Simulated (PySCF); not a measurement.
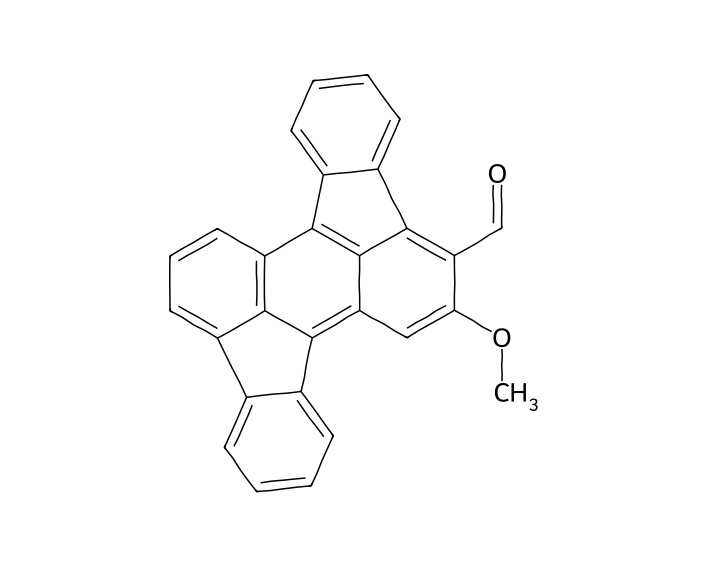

Figure made from data computed with PySCF.

Skeletal drawing of a molecule.

Give its SMILES.

COc1cc2c3c4ccccc4c4cccc(c43)c3c4ccccc4c(c1C=O)c23

Give the formula, hydrogens included.

C28H16O2.

Cost: the TDDFT CAM-B3LYP/6-31G* run behind this (46 atoms in its input) needed 4.9 min on 2 threads of Arm Neoverse N1, with a peak memory of 1.8 GiB. The host was shared with other jobs.
